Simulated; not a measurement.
# Run report: AlH4ClO2F2, molecular dynamics (part 1 of 5)

System: AlH4ClO2F2.
Method: RKS PBE-D4/def2-SVP.

It belongs to a series of runs on one base structure; here: dynamics from the highest image of the converged band. Figures and captions count atoms from 1; the log counts them from 0 in places.

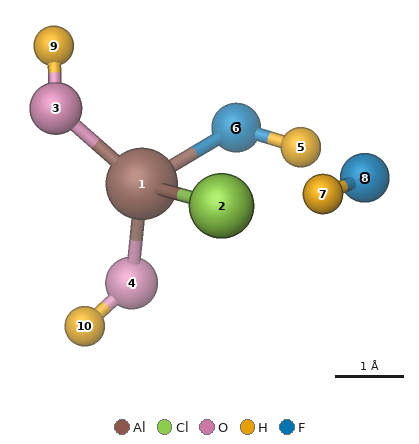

Figure 1. The structure as given in the input (ball-and-stick view, seen at a tilt; atoms are numbered from 1 in the order of the input). Sticks mark near contacts.

Input:
```yaml
crystal:
  periodic: [false, false, false]
  atoms:
    - { symbol: Al, position_ang: [-0.314245, -0.630837, -0.212955] }
    - { symbol: Cl, position_ang: [1.382376, 0.315902, -1.354273] }
    - { symbol: O, position_ang: [0.011413, -2.273334, 0.12406] }
    - { symbol: O, position_ang: [-1.827521, -0.029417, -0.75859] }
    - { symbol: H, position_ang: [0.421525, 1.318401, 1.116318] }
    - { symbol: F, position_ang: [-0.070759, 0.391124, 1.337093] }
    - { symbol: H, position_ang: [1.309675, 1.707711, -0.256065] }
    - { symbol: F, position_ang: [1.059368, 2.263712, 0.577062] }
    - { symbol: H, position_ang: [0.278766, -2.654264, 0.971007] }
    - { symbol: H, position_ang: [-2.250497, -0.409201, -1.543657] }
basis:
  gaussian: { orbitals: def2-SVP }
hamiltonian:
  xc: pbe
  dispersion: d4
md:
  timestep: 0.5
  n_steps: 200
  ensemble: nve
  temperature: 100.0
  initial_velocities: maxwell_boltzmann
  seed: 3435
```

Hardware: 2 threads of Intel Xeon (Emerald Rapids), 16 GiB of memory available, shared host.

Launched with:
```bash
dft run input.yaml --threads 2 --pin off --max-ram 3072MiB --backend cpu --events-out ev --progress --plain --runs-dir out
```

What the program printed:
```
Engine: dft, x86_64-unknown-linux-gnu
Functional definition: PBE
  parameter kappa = 0.804
  parameter beta = 0.06672455060314922
  exchange = pbe_x(kappa = kappa, mu = beta*pi^2/3)
  correlation = pbe_c(beta = beta)
1202 factors; their error is unknown
mean field evaluation 1: about -28673.2865 eV, gradient 8.8e1 eV
mean field evaluation 2: about -28606.1179 eV, gradient 1.9e2 eV
mean field evaluation 4: about -28686.3812 eV, gradient 1.4e1 eV
mean field evaluation 8: about -28686.6713 eV, gradient 1.1e-1 eV
mean field evaluation 16: about -28686.6126 eV, gradient 5.3e-4 eV
mean field -28686.61264117 eV, -1054.2135700785 hartree, gradient 6.4e-5 eV, S^2 0.000000; 0 other end points of the search recorded, 0 dependent functions left out
the calculation of the forces begins
reference -28686.61267949 eV, -1054.2135714867 hartree; 34, 34 occupied and 78, 78 virtual orbitals, 1202 factors
md step     0: t =     0.00 fs  T =   100.0 K  F+E_penalty+E_count = -28686.81328060 eV  E_kin = 0.103408 eV  conserved = -28686.70987260 eV  (28 SCF iters)
these checks for a lower state are left out or cut short: starts, cluster_reference, orbital_swaps, neighbouring_geometries, increment
1202 factors; their error is unknown
mean field -28686.61077045 eV, -1054.2135013308 hartree, gradient 1.4e-5 eV, S^2 0.000000; 0 other end points of the search recorded, 0 dependent functions left out
the calculation of the forces begins
reference -28686.61080871 eV, -1054.2135027369 hartree; 34, 34 occupied and 78, 78 virtual orbitals, 1202 factors
md step     1: t =     0.50 fs  T =    98.2 K  F+E_penalty+E_count = -28686.81141306 eV  E_kin = 0.101581 eV  conserved = -28686.70983160 eV  (31 SCF iters)
[... from here on the SCF iterations and repeated set-up lines of each step are left out, up to the last step ...]
md step     2: t =     1.00 fs  T =    93.7 K  F+E_penalty+E_count = -28686.80664239 eV  E_kin = 0.096936 eV  conserved = -28686.70970607 eV  (31 SCF iters)
md step     3: t =     1.50 fs  T =    88.4 K  F+E_penalty+E_count = -28686.80093452 eV  E_kin = 0.091376 eV  conserved = -28686.70955856 eV  (31 SCF iters)
md step     4: t =     2.00 fs  T =    84.2 K  F+E_penalty+E_count = -28686.79656798 eV  E_kin = 0.087096 eV  conserved = -28686.70947152 eV  (31 SCF iters)
md step     5: t =     2.50 fs  T =    82.6 K  F+E_penalty+E_count = -28686.79488138 eV  E_kin = 0.085388 eV  conserved = -28686.70949366 eV  (31 SCF iters)
md step     6: t =     3.00 fs  T =    83.1 K  F+E_penalty+E_count = -28686.79553987 eV  E_kin = 0.085934 eV  conserved = -28686.70960557 eV  (32 SCF iters)
md step     7: t =     3.50 fs  T =    84.2 K  F+E_penalty+E_count = -28686.79682525 eV  E_kin = 0.087090 eV  conserved = -28686.70973526 eV  (32 SCF iters)
md step     8: t =     4.00 fs  T =    84.0 K  F+E_penalty+E_count = -28686.79672228 eV  E_kin = 0.086913 eV  conserved = -28686.70980891 eV  (32 SCF iters)
md step     9: t =     4.50 fs  T =    81.5 K  F+E_penalty+E_count = -28686.79405318 eV  E_kin = 0.084260 eV  conserved = -28686.70979352 eV  (32 SCF iters)
md step    10: t =     5.00 fs  T =    76.7 K  F+E_penalty+E_count = -28686.78900910 eV  E_kin = 0.079304 eV  conserved = -28686.70970560 eV  (32 SCF iters)
md step    11: t =     5.50 fs  T =    70.9 K  F+E_penalty+E_count = -28686.78292133 eV  E_kin = 0.073329 eV  conserved = -28686.70959207 eV  (32 SCF iters)
md step    12: t =     6.00 fs  T =    65.8 K  F+E_penalty+E_count = -28686.77754184 eV  E_kin = 0.068038 eV  conserved = -28686.70950424 eV  (32 SCF iters)
md step    13: t =     6.50 fs  T =    62.6 K  F+E_penalty+E_count = -28686.77423739 eV  E_kin = 0.064760 eV  conserved = -28686.70947773 eV  (32 SCF iters)
md step    14: t =     7.00 fs  T =    61.8 K  F+E_penalty+E_count = -28686.77342147 eV  E_kin = 0.063899 eV  conserved = -28686.70952208 eV  (32 SCF iters)
md step    15: t =     7.50 fs  T =    62.6 K  F+E_penalty+E_count = -28686.77440183 eV  E_kin = 0.064784 eV  conserved = -28686.70961820 eV  (32 SCF iters)
md step    16: t =     8.00 fs  T =    63.8 K  F+E_penalty+E_count = -28686.77568757 eV  E_kin = 0.065964 eV  conserved = -28686.70972308 eV  (32 SCF iters)
md step    17: t =     8.50 fs  T =    63.7 K  F+E_penalty+E_count = -28686.77567215 eV  E_kin = 0.065888 eV  conserved = -28686.70978377 eV  (29 SCF iters)
md step    18: t =     9.00 fs  T =    61.6 K  F+E_penalty+E_count = -28686.77345780 eV  E_kin = 0.063697 eV  conserved = -28686.70976124 eV  (31 SCF iters)
md step    19: t =     9.50 fs  T =    57.8 K  F+E_penalty+E_count = -28686.76944153 eV  E_kin = 0.059785 eV  conserved = -28686.70965689 eV  (32 SCF iters)
md step    20: t =    10.00 fs  T =    53.9 K  F+E_penalty+E_count = -28686.76526504 eV  E_kin = 0.055742 eV  conserved = -28686.70952312 eV  (32 SCF iters)
md step    21: t =    10.50 fs  T =    51.8 K  F+E_penalty+E_count = -28686.76299379 eV  E_kin = 0.053554 eV  conserved = -28686.70943975 eV  (32 SCF iters)
md step    22: t =    11.00 fs  T =    52.6 K  F+E_penalty+E_count = -28686.76390228 eV  E_kin = 0.054440 eV  conserved = -28686.70946260 eV  (32 SCF iters)
md step    23: t =    11.50 fs  T =    56.1 K  F+E_penalty+E_count = -28686.76763543 eV  E_kin = 0.058053 eV  conserved = -28686.70958249 eV  (31 SCF iters)
md step    24: t =    12.00 fs  T =    60.6 K  F+E_penalty+E_count = -28686.77234886 eV  E_kin = 0.062618 eV  conserved = -28686.70973092 eV  (31 SCF iters)
md step    25: t =    12.50 fs  T =    63.7 K  F+E_penalty+E_count = -28686.77574161 eV  E_kin = 0.065914 eV  conserved = -28686.70982797 eV  (31 SCF iters)
md step    26: t =    13.00 fs  T =    64.3 K  F+E_penalty+E_count = -28686.77628028 eV  E_kin = 0.066450 eV  conserved = -28686.70982997 eV  (31 SCF iters)
md step    27: t =    13.50 fs  T =    62.0 K  F+E_penalty+E_count = -28686.77389031 eV  E_kin = 0.064145 eV  conserved = -28686.70974570 eV  (31 SCF iters)
md step    28: t =    14.00 fs  T =    58.2 K  F+E_penalty+E_count = -28686.76984634 eV  E_kin = 0.060225 eV  conserved = -28686.70962139 eV  (32 SCF iters)
md step    29: t =    14.50 fs  T =    54.7 K  F+E_penalty+E_count = -28686.76606819 eV  E_kin = 0.056555 eV  conserved = -28686.70951363 eV  (32 SCF iters)
md step    30: t =    15.00 fs  T =    53.0 K  F+E_penalty+E_count = -28686.76423318 eV  E_kin = 0.054766 eV  conserved = -28686.70946676 eV  (32 SCF iters)
md step    31: t =    15.50 fs  T =    53.7 K  F+E_penalty+E_count = -28686.76507036 eV  E_kin = 0.055571 eV  conserved = -28686.70949943 eV  (32 SCF iters)
md step    32: t =    16.00 fs  T =    56.5 K  F+E_penalty+E_count = -28686.76806512 eV  E_kin = 0.058466 eV  conserved = -28686.70959933 eV  (32 SCF iters)
md step    33: t =    16.50 fs  T =    59.9 K  F+E_penalty+E_count = -28686.77166193 eV  E_kin = 0.061937 eV  conserved = -28686.70972528 eV  (32 SCF iters)
md step    34: t =    17.00 fs  T =    62.0 K  F+E_penalty+E_count = -28686.77391877 eV  E_kin = 0.064099 eV  conserved = -28686.70982002 eV  (32 SCF iters)
md step    35: t =    17.50 fs  T =    61.5 K  F+E_penalty+E_count = -28686.77340255 eV  E_kin = 0.063569 eV  conserved = -28686.70983368 eV  (31 SCF iters)
md step    36: t =    18.00 fs  T =    58.2 K  F+E_penalty+E_count = -28686.76994805 eV  E_kin = 0.060195 eV  conserved = -28686.70975281 eV  (29 SCF iters)
md step    37: t =    18.50 fs  T =    53.4 K  F+E_penalty+E_count = -28686.76483847 eV  E_kin = 0.055221 eV  conserved = -28686.70961743 eV  (32 SCF iters)
md step    38: t =    19.00 fs  T =    49.0 K  F+E_penalty+E_count = -28686.76017114 eV  E_kin = 0.050666 eV  conserved = -28686.70950542 eV  (31 SCF iters)
md step    39: t =    19.50 fs  T =    46.6 K  F+E_penalty+E_count = -28686.75766837 eV  E_kin = 0.048184 eV  conserved = -28686.70948402 eV  (31 SCF iters)
md step    40: t =    20.00 fs  T =    46.5 K  F+E_penalty+E_count = -28686.75766369 eV  E_kin = 0.048101 eV  conserved = -28686.70956238 eV  (31 SCF iters)
md step    41: t =    20.50 fs  T =    47.7 K  F+E_penalty+E_count = -28686.75896242 eV  E_kin = 0.049276 eV  conserved = -28686.70968627 eV  (32 SCF iters)
md step    42: t =    21.00 fs  T =    48.2 K  F+E_penalty+E_count = -28686.75965456 eV  E_kin = 0.049875 eV  conserved = -28686.70977912 eV  (32 SCF iters)
md step    43: t =    21.50 fs  T =    46.9 K  F+E_penalty+E_count = -28686.75827946 eV  E_kin = 0.048487 eV  conserved = -28686.70979205 eV  (32 SCF iters)
md step    44: t =    22.00 fs  T =    43.4 K  F+E_penalty+E_count = -28686.75459316 eV  E_kin = 0.044868 eV  conserved = -28686.70972560 eV  (32 SCF iters)
md step    45: t =    22.50 fs  T =    38.6 K  F+E_penalty+E_count = -28686.74958599 eV  E_kin = 0.039967 eV  conserved = -28686.70961916 eV  (32 SCF iters)
md step    46: t =    23.00 fs  T =    34.2 K  F+E_penalty+E_count = -28686.74489121 eV  E_kin = 0.035367 eV  conserved = -28686.70952462 eV  (32 SCF iters)
md step    47: t =    23.50 fs  T =    31.4 K  F+E_penalty+E_count = -28686.74197588 eV  E_kin = 0.032492 eV  conserved = -28686.70948344 eV  (31 SCF iters)
md step    48: t =    24.00 fs  T =    30.9 K  F+E_penalty+E_count = -28686.74148226 eV  E_kin = 0.031969 eV  conserved = -28686.70951306 eV  (32 SCF iters)
md step    49: t =    24.50 fs  T =    32.2 K  F+E_penalty+E_count = -28686.74294786 eV  E_kin = 0.033346 eV  conserved = -28686.70960217 eV  (32 SCF iters)
md step    50: t =    25.00 fs  T =    34.1 K  F+E_penalty+E_count = -28686.74498646 eV  E_kin = 0.035273 eV  conserved = -28686.70971342 eV  (32 SCF iters)
md step    51: t =    25.50 fs  T =    34.9 K  F+E_penalty+E_count = -28686.74588351 eV  E_kin = 0.036089 eV  conserved = -28686.70979428 eV  (32 SCF iters)
md step    52: t =    26.00 fs  T =    33.5 K  F+E_penalty+E_count = -28686.74442048 eV  E_kin = 0.034623 eV  conserved = -28686.70979782 eV  (32 SCF iters)
md step    53: t =    26.50 fs  T =    29.9 K  F+E_penalty+E_count = -28686.74059165 eV  E_kin = 0.030882 eV  conserved = -28686.70970965 eV  (32 SCF iters)
md step    54: t =    27.00 fs  T =    25.4 K  F+E_penalty+E_count = -28686.73579967 eV  E_kin = 0.026233 eV  conserved = -28686.70956640 eV  (31 SCF iters)
md step    55: t =    27.50 fs  T =    22.1 K  F+E_penalty+E_count = -28686.73226895 eV  E_kin = 0.022824 eV  conserved = -28686.70944523 eV  (30 SCF iters)
md step    56: t =    28.00 fs  T =    21.7 K  F+E_penalty+E_count = -28686.73186156 eV  E_kin = 0.022442 eV  conserved = -28686.70941917 eV  (24 SCF iters)
md step    57: t =    28.50 fs  T =    24.6 K  F+E_penalty+E_count = -28686.73497427 eV  E_kin = 0.025468 eV  conserved = -28686.70950647 eV  (24 SCF iters)
md step    58: t =    29.00 fs  T =    29.6 K  F+E_penalty+E_count = -28686.74026509 eV  E_kin = 0.030608 eV  conserved = -28686.70965671 eV  (32 SCF iters)
md step    59: t =    29.50 fs  T =    34.5 K  F+E_penalty+E_count = -28686.74541158 eV  E_kin = 0.035625 eV  conserved = -28686.70978662 eV  (32 SCF iters)
md step    60: t =    30.00 fs  T =    37.3 K  F+E_penalty+E_count = -28686.74837735 eV  E_kin = 0.038544 eV  conserved = -28686.70983329 eV  (32 SCF iters)
md step    61: t =    30.50 fs  T =    37.3 K  F+E_penalty+E_count = -28686.74839157 eV  E_kin = 0.038607 eV  conserved = -28686.70978430 eV  (32 SCF iters)
md step    62: t =    31.00 fs  T =    35.3 K  F+E_penalty+E_count = -28686.74616840 eV  E_kin = 0.036495 eV  conserved = -28686.70967300 eV  (32 SCF iters)
md step    63: t =    31.50 fs  T =    32.7 K  F+E_penalty+E_count = -28686.74341196 eV  E_kin = 0.033858 eV  conserved = -28686.70955387 eV  (32 SCF iters)
md step    64: t =    32.00 fs  T =    31.4 K  F+E_penalty+E_count = -28686.74197095 eV  E_kin = 0.032494 eV  conserved = -28686.70947739 eV  (32 SCF iters)
md step    65: t =    32.50 fs  T =    32.5 K  F+E_penalty+E_count = -28686.74304007 eV  E_kin = 0.033567 eV  conserved = -28686.70947313 eV  (32 SCF iters)
md step    66: t =    33.00 fs  T =    35.9 K  F+E_penalty+E_count = -28686.74668625 eV  E_kin = 0.037144 eV  conserved = -28686.70954216 eV  (32 SCF iters)
md step    67: t =    33.50 fs  T =    40.8 K  F+E_penalty+E_count = -28686.75183240 eV  E_kin = 0.042176 eV  conserved = -28686.70965662 eV  (32 SCF iters)
md step    68: t =    34.00 fs  T =    45.4 K  F+E_penalty+E_count = -28686.75670373 eV  E_kin = 0.046936 eV  conserved = -28686.70976724 eV  (32 SCF iters)
md step    69: t =    34.50 fs  T =    48.1 K  F+E_penalty+E_count = -28686.75960520 eV  E_kin = 0.049784 eV  conserved = -28686.70982095 eV  (32 SCF iters)
md step    70: t =    35.00 fs  T =    48.3 K  F+E_penalty+E_count = -28686.75974167 eV  E_kin = 0.049955 eV  conserved = -28686.70978690 eV  (32 SCF iters)
md step    71: t =    35.50 fs  T =    46.4 K  F+E_penalty+E_count = -28686.75767385 eV  E_kin = 0.047994 eV  conserved = -28686.70967984 eV  (31 SCF iters)
md step    72: t =    36.00 fs  T =    44.0 K  F+E_penalty+E_count = -28686.75506830 eV  E_kin = 0.045508 eV  conserved = -28686.70956075 eV  (31 SCF iters)
md step    73: t =    36.50 fs  T =    42.8 K  F+E_penalty+E_count = -28686.75375665 eV  E_kin = 0.044254 eV  conserved = -28686.70950303 eV  (31 SCF iters)
md step    74: t =    37.00 fs  T =    43.6 K  F+E_penalty+E_count = -28686.75462399 eV  E_kin = 0.045081 eV  conserved = -28686.70954263 eV  (31 SCF iters)
md step    75: t =    37.50 fs  T =    45.9 K  F+E_penalty+E_count = -28686.75706946 eV  E_kin = 0.047418 eV  conserved = -28686.70965153 eV  (29 SCF iters)
md step    76: t =    38.00 fs  T =    48.0 K  F+E_penalty+E_count = -28686.75942186 eV  E_kin = 0.049662 eV  conserved = -28686.70976013 eV  (32 SCF iters)
md step    77: t =    38.50 fs  T =    48.5 K  F+E_penalty+E_count = -28686.75999286 eV  E_kin = 0.050187 eV  conserved = -28686.70980543 eV  (32 SCF iters)
md step    78: t =    39.00 fs  T =    46.7 K  F+E_penalty+E_count = -28686.75804824 eV  E_kin = 0.048282 eV  conserved = -28686.70976661 eV  (31 SCF iters)
md step    79: t =    39.50 fs  T =    43.0 K  F+E_penalty+E_count = -28686.75414988 eV  E_kin = 0.044482 eV  conserved = -28686.70966800 eV  (30 SCF iters)
md step    80: t =    40.00 fs  T =    38.9 K  F+E_penalty+E_count = -28686.74980311 eV  E_kin = 0.040245 eV  conserved = -28686.70955803 eV  (32 SCF iters)
md step    81: t =    40.50 fs  T =    36.0 K  F+E_penalty+E_count = -28686.74671086 eV  E_kin = 0.037226 eV  conserved = -28686.70948446 eV  (32 SCF iters)
md step    82: t =    41.00 fs  T =    35.3 K  F+E_penalty+E_count = -28686.74602045 eV  E_kin = 0.036544 eV  conserved = -28686.70947692 eV  (32 SCF iters)
md step    83: t =    41.50 fs  T =    37.0 K  F+E_penalty+E_count = -28686.74784851 eV  E_kin = 0.038310 eV  conserved = -28686.70953886 eV  (31 SCF iters)
md step    84: t =    42.00 fs  T =    40.2 K  F+E_penalty+E_count = -28686.75122471 eV  E_kin = 0.041578 eV  conserved = -28686.70964669 eV  (31 SCF iters)
md step    85: t =    42.50 fs  T =    43.2 K  F+E_penalty+E_count = -28686.75446985 eV  E_kin = 0.044714 eV  conserved = -28686.70975555 eV  (30 SCF iters)
md step    86: t =    43.00 fs  T =    44.6 K  F+E_penalty+E_count = -28686.75590814 eV  E_kin = 0.046095 eV  conserved = -28686.70981338 eV  (31 SCF iters)
md step    87: t =    43.50 fs  T =    43.4 K  F+E_penalty+E_count = -28686.75467783 eV  E_kin = 0.044894 eV  conserved = -28686.70978390 eV  (30 SCF iters)
md step    88: t =    44.00 fs  T =    40.2 K  F+E_penalty+E_count = -28686.75127708 eV  E_kin = 0.041606 eV  conserved = -28686.70967121 eV  (32 SCF iters)
md step    89: t =    44.50 fs  T =    36.7 K  F+E_penalty+E_count = -28686.74747712 eV  E_kin = 0.037949 eV  conserved = -28686.70952775 eV  (32 SCF iters)
md step    90: t =    45.00 fs  T =    34.9 K  F+E_penalty+E_count = -28686.74549655 eV  E_kin = 0.036064 eV  conserved = -28686.70943223 eV  (32 SCF iters)
md step    91: t =    45.50 fs  T =    36.1 K  F+E_penalty+E_count = -28686.74680319 eV  E_kin = 0.037363 eV  conserved = -28686.70944029 eV  (24 SCF iters)
md step    92: t =    46.00 fs  T =    40.4 K  F+E_penalty+E_count = -28686.75127480 eV  E_kin = 0.041729 eV  conserved = -28686.70954619 eV  (32 SCF iters)
md step    93: t =    46.50 fs  T =    46.0 K  F+E_penalty+E_count = -28686.75728391 eV  E_kin = 0.047596 eV  conserved = -28686.70968778 eV  (32 SCF iters)
md step    94: t =    47.00 fs  T =    51.1 K  F+E_penalty+E_count = -28686.76263509 eV  E_kin = 0.052845 eV  conserved = -28686.70978980 eV  (29 SCF iters)
md step    95: t =    47.50 fs  T =    54.1 K  F+E_penalty+E_count = -28686.76571652 eV  E_kin = 0.055908 eV  conserved = -28686.70980861 eV  (31 SCF iters)
md step    96: t =    48.00 fs  T =    54.6 K  F+E_penalty+E_count = -28686.76619279 eV  E_kin = 0.056445 eV  conserved = -28686.70974743 eV  (31 SCF iters)
md step    97: t =    48.50 fs  T =    53.5 K  F+E_penalty+E_count = -28686.76497792 eV  E_kin = 0.055333 eV  conserved = -28686.70964479 eV  (31 SCF iters)
md step    98: t =    49.00 fs  T =    52.3 K  F+E_penalty+E_count = -28686.76365494 eV  E_kin = 0.054105 eV  conserved = -28686.70954975 eV  (31 SCF iters)
md step    99: t =    49.50 fs  T =    52.4 K  F+E_penalty+E_count = -28686.76370547 eV  E_kin = 0.054203 eV  conserved = -28686.70950230 eV  (31 SCF iters)
md step   100: t =    50.00 fs  T =    54.5 K  F+E_penalty+E_count = -28686.76587275 eV  E_kin = 0.056352 eV  conserved = -28686.70952111 eV  (31 SCF iters)
md step   101: t =    50.50 fs  T =    58.3 K  F+E_penalty+E_count = -28686.76986242 eV  E_kin = 0.060264 eV  conserved = -28686.70959871 eV  (31 SCF iters)
md step   102: t =    51.00 fs  T =    62.6 K  F+E_penalty+E_count = -28686.77446457 eV  E_kin = 0.064762 eV  conserved = -28686.70970278 eV  (31 SCF iters)
md step   103: t =    51.50 fs  T =    66.0 K  F+E_penalty+E_count = -28686.77807061 eV  E_kin = 0.068285 eV  conserved = -28686.70978527 eV  (31 SCF iters)
md step   104: t =    52.00 fs  T =    67.3 K  F+E_penalty+E_count = -28686.77942784 eV  E_kin = 0.069627 eV  conserved = -28686.70980132 eV  (31 SCF iters)
md step   105: t =    52.50 fs  T =    66.3 K  F+E_penalty+E_count = -28686.77832446 eV  E_kin = 0.068590 eV  conserved = -28686.70973481 eV  (31 SCF iters)
md step   106: t =    53.00 fs  T =    64.0 K  F+E_penalty+E_count = -28686.77581423 eV  E_kin = 0.066198 eV  conserved = -28686.70961630 eV  (31 SCF iters)
md step   107: t =    53.50 fs  T =    62.1 K  F+E_penalty+E_count = -28686.77372683 eV  E_kin = 0.064213 eV  conserved = -28686.70951406 eV  (31 SCF iters)
md step   108: t =    54.00 fs  T =    62.0 K  F+E_penalty+E_count = -28686.77362334 eV  E_kin = 0.064130 eV  conserved = -28686.70949327 eV  (31 SCF iters)
md step   109: t =    54.50 fs  T =    64.1 K  F+E_penalty+E_count = -28686.77581534 eV  E_kin = 0.066246 eV  conserved = -28686.70956976 eV  (31 SCF iters)
md step   110: t =    55.00 fs  T =    67.1 K  F+E_penalty+E_count = -28686.77913016 eV  E_kin = 0.069433 eV  conserved = -28686.70969748 eV  (31 SCF iters)
md step   111: t =    55.50 fs  T =    69.4 K  F+E_penalty+E_count = -28686.78160400 eV  E_kin = 0.071802 eV  conserved = -28686.70980161 eV  (31 SCF iters)
md step   112: t =    56.00 fs  T =    69.4 K  F+E_penalty+E_count = -28686.78162032 eV  E_kin = 0.071794 eV  conserved = -28686.70982645 eV  (30 SCF iters)
```

Timing: the PBE-D4/def2-SVP dynamics run behind this (10 atoms in its input) took 3.9 min (wall time) on 2 threads of Intel Xeon Platinum 8559C (Emerald Rapids). The machine was shared with other jobs. The program was a development build.
